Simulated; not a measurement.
# How the atoms sit in SnSe

SnSe, cubic, space group F4̄3m (No. 216); a = 6.657 Å. This is the relaxed structure, by PBEsol.

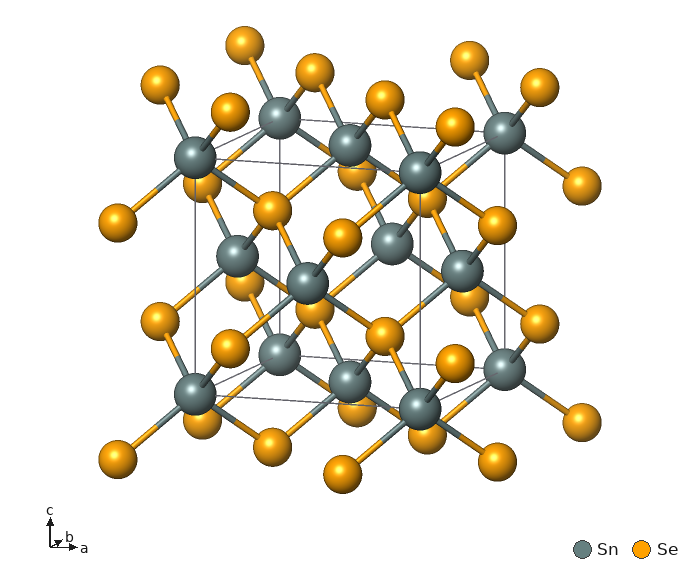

The frame is the conventional cell. Atoms beyond the cell are drawn where they complete the neighbours of those inside.

Each Sn has four Se neighbours, 2.88 Å away, at the corners of a regular tetrahedron. The SnSe₄ tetrahedra share corners with one another. Each Se is bound to four Sn. Taken together, the bonds run through the whole crystal in three dimensions.

The conventional cell holds 4 formula units in 295.0 Å³, which makes a density of 4.45 g/cm³. This arrangement was built for the calculation; it isn't taken from a measured crystal.

Run time: 6.4 s on 4 threads of Arm Neoverse V2, shared host (cell relaxation, PBEsol, SnSe, 2 atoms, k-mesh 10×10×10, cutoff 420 eV).
